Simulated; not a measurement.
## Electronic structure of C2H7BSi in real space

Input file:

```
crystal:
  periodic: [false, false, false]
  atoms:
    - {symbol: B, position_ang: [-0.323513, 0.816864, -0.352924]}
    - {symbol: Si, position_ang: [-0.436947, -0.524514, 1.246456]}
    - {symbol: C, position_ang: [-0.024697, -0.820391, -0.447447]}
    - {symbol: C, position_ang: [0.993214, 0.144738, -0.940027]}
    - {symbol: H, position_ang: [-1.222168, 1.403239, -0.865427]}
    - {symbol: H, position_ang: [-0.108752, 1.207296, 0.847366]}
    - {symbol: H, position_ang: [0.556377, -0.408714, 2.339250]}
    - {symbol: H, position_ang: [-1.787002, -0.872396, 1.737987]}
    - {symbol: H, position_ang: [-0.631390, -1.410716, -1.120031]}
    - {symbol: H, position_ang: [1.114963, 0.181993, -2.017832]}
    - {symbol: H, position_ang: [1.935515, 0.225601, -0.406772]}
basis:
  gaussian: {orbitals: def2-TZVPP}
hamiltonian: {xc: pbe0, dispersion: d4}
output: {orbitals: {seedname: orbitals}}
```

Run with:

```sh
dft run in.yaml --threads 2 --pin off --events-out ev --progress --plain --max-ram 4352MiB
```

Geometry: PBE0-D4/def2-TZVP.

Theory: RKS PBE0-D4/def2-TZVPP.

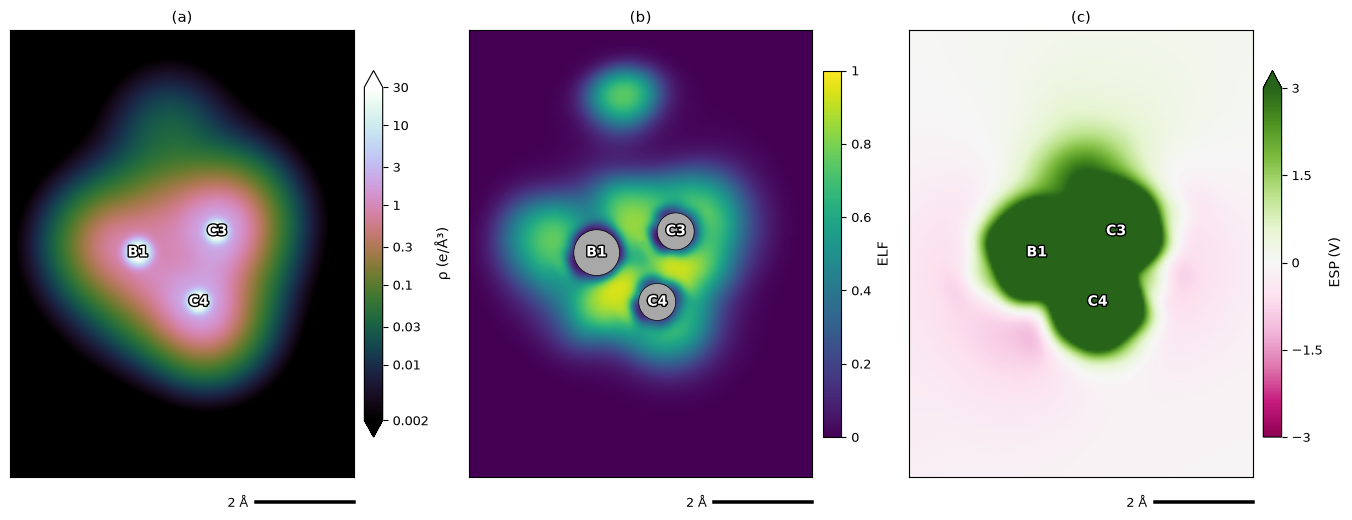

Figure 1. (a) total electron density; (b) electron localisation function; (c) molecular electrostatic potential on the plane of atoms B1, C3 and C4. Grey discs cover the atomic cores in the ELF map.

Question: What does the map show?

Answer: Atoms in the plane: B and C. C–C (1.49 Å): the density is about 1.7 e/Å³ at the midpoint; the ELF peaks at about 0.90 between the atoms; a covalent bond. C–B (1.59 Å): ρ is about 1.2 e/Å³ halfway; the ELF peaks at about 0.90 between the atoms: localised, covalent bonding. C–B (1.67 Å): ρ at the midpoint is about 1 e/Å³, with its minimum of 0.91 e/Å³ about 1.1 Å from C; the ELF peaks at about 0.80 between the atoms: localised, covalent bonding. In this plane, outside the dense part of the molecule, the potential is most negative (−1.1 V) near C4.

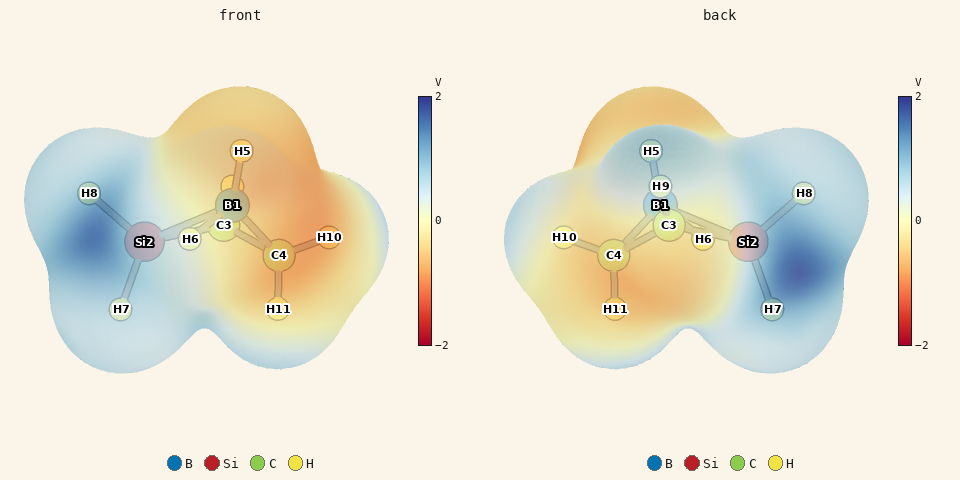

Figure 2. The molecular electrostatic potential painted on the density surface at 0.002 e/bohr³, seen from the front and from behind; the colour scale runs from red (negative) to blue (positive).

Question: Describe the electrostatic potential map.

Answer: The most negative region (about −0.9 V) lies over C4, the most positive (about +1.7 V) over Si2.

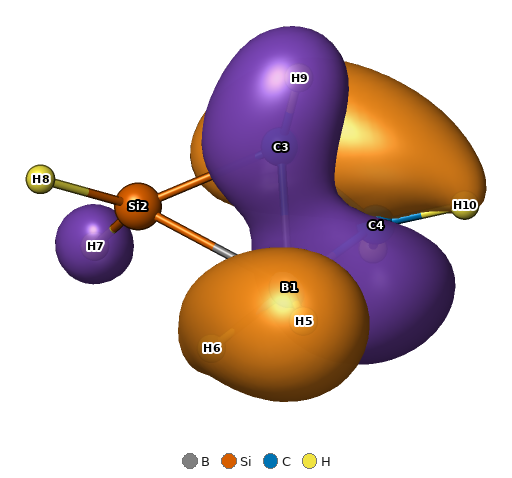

Figure 3. The HOMO−1 at ±0.1 Å⁻³ᐟ² (orange and purple are the two phases), seen from one side.

Question: Describe this orbital and give its energy.

Answer: Its weight (Hirshfeld) is mainly on C4 (about 30 %), C3 (about 25 %), B1 (about 15 %) and H5 (about 10 %). Its energy is −8.49 eV.

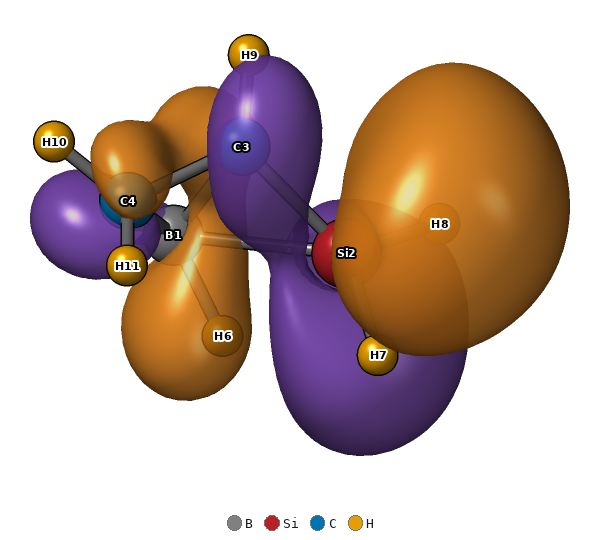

Figure 4. One frontier orbital at ±0.08 Å⁻³ᐟ² (orange and purple are the two phases), seen at an oblique angle.

Question: Which orbital is it: HOMO or LUMO?

Answer: The LUMO, at −0.68 eV. Its weight (Hirshfeld) is mainly on Si2 (about 55 %), C3 (about 10 %), B1 (about 10 %) and H8 (about 10 %).

Cost: the PBE0-D4/def2-TZVPP single point behind this (11 atoms in its input) took 4.7 s of wall time on 2 threads of Arm Neoverse V1. The host was shared with other jobs. The program was a development build.
